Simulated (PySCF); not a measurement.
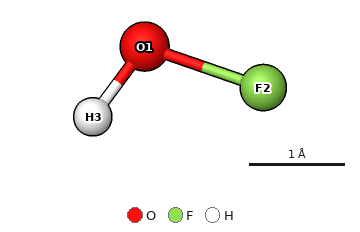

**Figure 1.** The starting structure (ball-and-stick view, seen at a tilt; atoms are numbered from 1 in the order of the input). Bond lengths as drawn: F–O 1.41 Å and H–O 0.97 Å.

**Geometry relaxation, with input and output: HOF**

System: HOF (hypofluorous acid), SMILES OF.
Method: wB97X/def2-TZVP, RKS (PySCF 2.14.0).

The geometry comes from this level: PBE0-D4/def2-TZVP symmetrised. Figures and captions count atoms from 1; the log counts them from 0 in places.

**Input (calc.py)**
```python
# hypofluorous acid
from pyscf import gto, dft, symm
from pyscf.hessian import thermo
from pyscf.geomopt.geometric_solver import kernel as optimise

system = gto.M(
    atom='''
O      0.362187    -0.629723     0.131744
F     -0.290313     0.595237    -0.095566
H     -0.277093    -1.223663    -0.289936
''',
    max_memory=1860,
    charge=0,
    basis='def2-tzvp',
    verbose=3,
)

calc0 = dft.RKS(system, xc='wb97x')
calc0.conv_tol = 1e-10
calc0.grids.level = 4
converged, mol_eq = optimise(calc0, maxsteps=80)
print('converged:', converged)
print(mol_eq.tostring())

calc0.reset(mol_eq)
system = mol_eq
calc0.kernel()
etot = calc0.e_tot
print('Final energy', etot)
hess = calc0.Hessian().kernel()
modes = thermo.harmonic_analysis(system, hess)
thermo.dump_normal_mode(system, modes)
symm.geom.TOLERANCE = 1e-3  # for the symmetry number
th = thermo.thermo(calc0, modes['freq_au'], 298.15, 101325)
thermo.dump_thermo(system, th)
```

Hardware: 1 thread of Arm Neoverse V2, 24 GiB of memory available, shared host.

Launch command:
```bash
OMP_NUM_THREADS=1 python calc.py
```

**Output**
```
#|     Arguments passed to driver run_optimizer():      |#
customengine              <pyscf.geomopt.geometric_solver.PySCFEngine object>
maxiter                   80
----------------------------------------------------------
Custom engine selected.
Bonds will be generated from interatomic distances less than 1.20 times sum of covalent radii
9 internal coordinates being used (instead of 9 Cartesians)
Internal coordinate system (atoms numbered from 1):
Distance 1-2
Distance 1-3
Angle 2-1-3
Translation-X 1-3
Translation-Y 1-3
Translation-Z 1-3
Rotation-A 1-3
Rotation-B 1-3
Rotation-C 1-3
<class 'geometric.internal.Distance'> : 2
<class 'geometric.internal.Angle'> : 1
<class 'geometric.internal.TranslationX'> : 1
<class 'geometric.internal.TranslationY'> : 1
<class 'geometric.internal.TranslationZ'> : 1
<class 'geometric.internal.RotationA'> : 1
<class 'geometric.internal.RotationB'> : 1
<class 'geometric.internal.RotationC'> : 1
> ===== Optimization Info: ====
> Job type: Energy minimization
> Maximum number of optimization cycles: 80
> Initial / maximum trust radius (Angstrom): 0.100 / 0.300
> Convergence Criteria:
> Will converge when all 5 criteria are reached:
>  |Delta-E| < 1.00e-06
>  RMS-Grad  < 3.00e-04
>  Max-Grad  < 4.50e-04
>  RMS-Disp  < 1.20e-03
>  Max-Disp  < 1.80e-03
> === End Optimization Info ===

Geometry optimization cycle 1
Cartesian coordinates (Angstrom)
 Atom        New coordinates             dX        dY        dZ
   O   0.362187  -0.629723   0.131744    0.000000  0.000000  0.000000
   F  -0.290313   0.595237  -0.095566    0.000000 -0.000000  0.000000
   H  -0.277093  -1.223663  -0.289936    0.000000  0.000000  0.000000

WARN: Mole.unit (angstrom) is changed to Bohr

converged SCF energy = -175.571425424682
--------------- RKS_Scanner gradients ---------------
         x                y                z
0 O     0.0010158215     0.0005721449     0.0006267816
1 F    -0.0001259783    -0.0002706664    -0.0001021208
2 H    -0.0008857125    -0.0002988435    -0.0005403942
----------------------------------------------
cycle 1: E = -175.571425425  dE = -175.571  norm(grad) = 0.00173709
Step    0 : Gradient = 1.003e-03/1.324e-03 (rms/max) Energy = -175.5714254247
Hessian Eigenvalues: 5.00000e-02 5.00000e-02 5.00000e-02 ... 1.60000e-01 4.45766e-01 5.35504e-01

Geometry optimization cycle 2
Cartesian coordinates (Angstrom)
 Atom        New coordinates             dX        dY        dZ
   O   0.360838  -0.629654   0.131202   -0.001349  0.000069 -0.000542
   F  -0.289952   0.596609  -0.095163    0.000361  0.001372  0.000403
   H  -0.276236  -1.225188  -0.289297    0.000857 -0.001525  0.000639
converged SCF energy = -175.571427075108
--------------- RKS_Scanner gradients ---------------
         x                y                z
0 O    -0.0000759617    -0.0001698209    -0.0000630154
1 F    -0.0000348918     0.0003578381     0.0000182879
2 H     0.0001145591    -0.0001850834     0.0000293312
----------------------------------------------
cycle 2: E = -175.571427075  dE = -1.65043e-06  norm(grad) = 0.00046521
Step    1 : Displace = 1.594e-03/1.734e-03 (rms/max) Trust = 1.000e-01 (=) Grad = 2.686e-04/3.600e-04 (rms/max) E (change) = -175.5714270751 (-1.650e-06) Quality = 0.629
Hessian Eigenvalues: 4.98337e-02 5.00000e-02 5.00000e-02 ... 2.26162e-01 4.43711e-01 5.20666e-01

Geometry optimization cycle 3
Cartesian coordinates (Angstrom)
 Atom        New coordinates             dX        dY        dZ
   O   0.361144  -0.629713   0.131520    0.000306 -0.000059  0.000319
   F  -0.290134   0.595894  -0.095306   -0.000182 -0.000715 -0.000143
   H  -0.276454  -1.224488  -0.289085   -0.000218  0.000700  0.000212
converged SCF energy = -175.571427476721
--------------- RKS_Scanner gradients ---------------
         x                y                z
0 O    -0.0000122817    -0.0000426568    -0.0000134888
1 F    -0.0000084965     0.0000106914    -0.0000054892
2 H     0.0000246837     0.0000347780     0.0000035395
----------------------------------------------
cycle 3: E = -175.571427477  dE = -4.01613e-07  norm(grad) = 6.481e-05
```

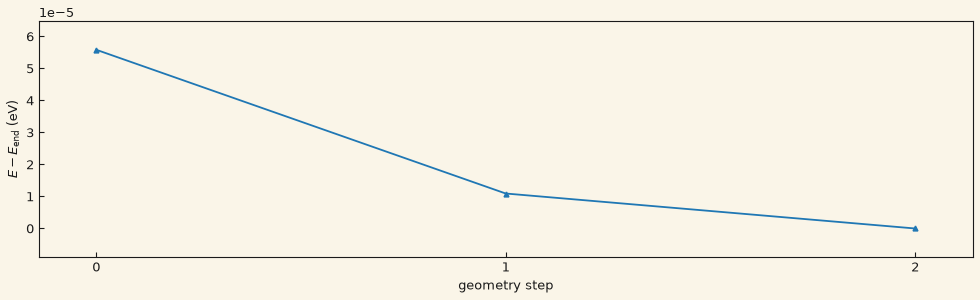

**Figure 2.** Progress of the relaxation, step by step (steps are counted from 0). After 2 geometry steps the energy has fallen by next to nothing (0.0 eV). Largest force component: 0.052 eV/Å at the start, 0.0022 eV/Å at the end. No atom moves by more than 0.005 Å after the best rigid fit.

```
Step    2 : Displace = 6.479e-04/7.825e-04 (rms/max) Trust = 1.000e-01 (=) Grad = 3.742e-05/4.639e-05 (rms/max) E (change) = -175.5714274767 (-4.016e-07) Quality = 0.980
Hessian Eigenvalues: 4.98337e-02 5.00000e-02 5.00000e-02 ... 2.26162e-01 4.43711e-01 5.20666e-01
Converged! =D

converged: True
O           0.36114383       -0.62971258        0.13152017
F          -0.29013437        0.59589429       -0.09530577
H          -0.27645369       -1.22448766       -0.28908465
converged SCF energy = -175.571427476722
Final energy -175.57142747672205
Mode                                 0                   1                   2
Irrep
Freq [cm^-1]                     1043.2518           1442.9265           3791.9262
Reduced mass [au]                  16.8993              1.0958              1.0687
Force const [Dyne/A]               10.8367              1.3443              9.0540
Char temp [K]                    1501.0071           2076.0500           5455.7375
Normal mode                   x     y     z       x     y     z       x     y     z
       0   O                 0.09 -0.16  0.03   -0.05 -0.00 -0.03    0.04  0.04  0.03
       1   F                -0.07  0.13 -0.03    0.01  0.04  0.01    0.00 -0.00  0.00
       2   H                -0.03 -0.01 -0.02    0.51 -0.78  0.20   -0.64 -0.58 -0.42
temperature 298.1500 [K]
pressure 101325.00 [Pa]
Rotational constants [GHz] 593.50981 28.00396 26.74216
Symmetry number 1
Zero-point energy (ZPE) 0.01430 [Eh]   37551.404 [J/mol]
                           tot       elec      trans        rot        vib
Entropy [J/mol/K]       225.930      0.000    153.440     72.099      0.391
Cv [J/mol/K]             26.715      0.000     12.472     12.472      1.772
Cp [J/mol/K]             35.030      0.000     20.786     12.472      1.772
Internal energy [J/mol]                      3718.434   3718.434  37649.530
Internal energy [Eh]   -175.55425  -175.57143
Enthalpy [J/mol]                             6197.391   3718.434  37649.530
Enthalpy [Eh]          -175.55331
Gibbs free energy [J/mol]                  -39550.814 -17777.852  37532.866
Gibbs free energy [Eh] -175.57897
```

**Trajectory as extended XYZ (Å, eV, eV/Å), 3 frames, from step=0 to step=2**
```
3
Properties=species:S:1:pos:R:3:forces:R:3 step=0 energy=-4777.54187
O     0.3622   -0.6297    0.1317   -0.0522  -0.0294  -0.0322
F    -0.2903    0.5952   -0.0956    0.0065   0.0139   0.0053
H    -0.2771   -1.2237   -0.2899    0.0455   0.0154   0.0278
3
Properties=species:S:1:pos:R:3:forces:R:3 step=1 energy=-4777.54192
O     0.3608   -0.6297    0.1312    0.0039   0.0087   0.0032
F    -0.2900    0.5966   -0.0952    0.0018  -0.0184  -0.0009
H    -0.2762   -1.2252   -0.2893   -0.0059   0.0095  -0.0015
3
Properties=species:S:1:pos:R:3:forces:R:3 step=2 energy=-4777.54193
O     0.3611   -0.6297    0.1315    0.0006   0.0022   0.0007
F    -0.2901    0.5959   -0.0953    0.0004  -0.0006   0.0003
H    -0.2765   -1.2245   -0.2891   -0.0013  -0.0018  -0.0002
```

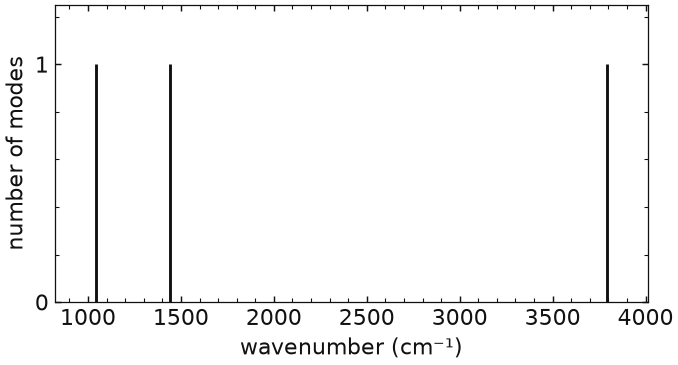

**Figure 3.** Harmonic vibrational wavenumbers from the force constants; neighbouring modes closer than 12 cm⁻¹ are counted in one stick. 3 modes from 1043 to 3792 cm⁻¹, none imaginary.

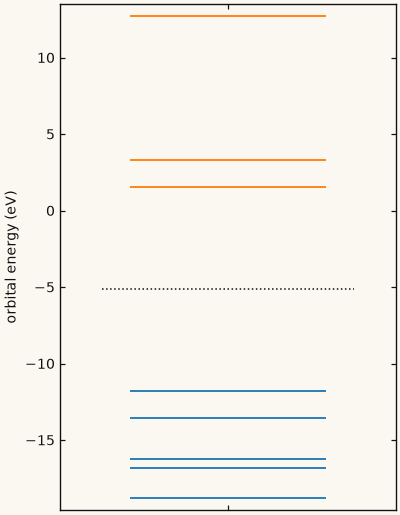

**Figure 4.** Orbital energies near the frontier; the dotted line parts filled from empty levels, and levels within 0.02 eV of each other stand side by side. Highest filled −11.78 eV, lowest empty 1.57 eV, 13.35 eV apart.

**Key numbers**

- outcome: converged
- total energy: −175.571427 hartree
- basis functions: 68
- HOMO: −11.78 eV
- LUMO: 1.57 eV
- zero-point energy: 0.014303 hartree
- dipole moment: 2.03 D
- wavenumbers, lowest and highest: 1043 and 3792 cm⁻¹
- wall time: 62 s
- peak memory: 0.96 GiB
